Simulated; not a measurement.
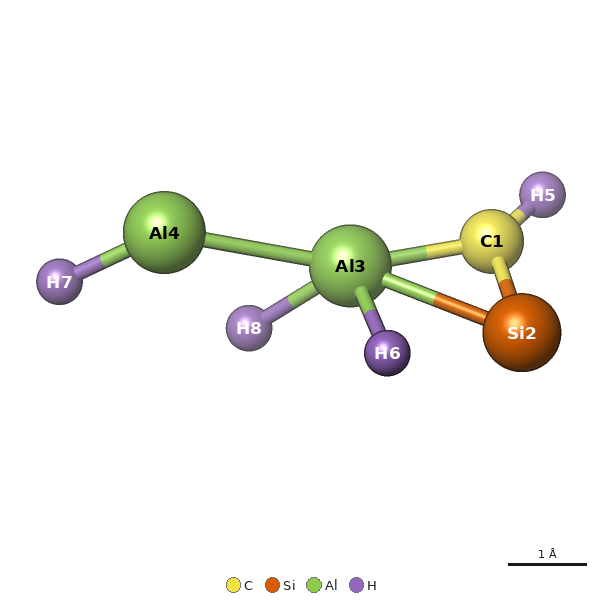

Orthographic view. Distant atoms are faded towards the background colour. Computed geometry: PBE-D4/def2-SVP optimisation. No frequency run is at hand to confirm it as a minimum.

Write a Z-matrix (Å, degrees) in the order of the atom numbers, with these reference atoms: 2 to 1; 3 to 1, 2; 4 to 3, 1, 2; 5 to 1, 2, 3; 6 to 3, 1, 5; 7 to 4, 3, 6; 8 to 3, 6, 2.

```
C  
Si   1   1.784
Al   1   1.871   2    89.0
Al   3   2.460   1   160.2   2   134.3
H    1   1.099   2   130.8   3  -179.7
H    3   1.752   1    87.9   5  -179.8
H    4   1.615   3   133.4   6   -95.5
H    3   1.725   6   103.8   2   137.9
```

Cost: the run behind this (8 atoms in its input) took 19 s (wall time) on 2 threads of AMD EPYC 7R13. The host was shared, so the time is rough. The program was a development build.
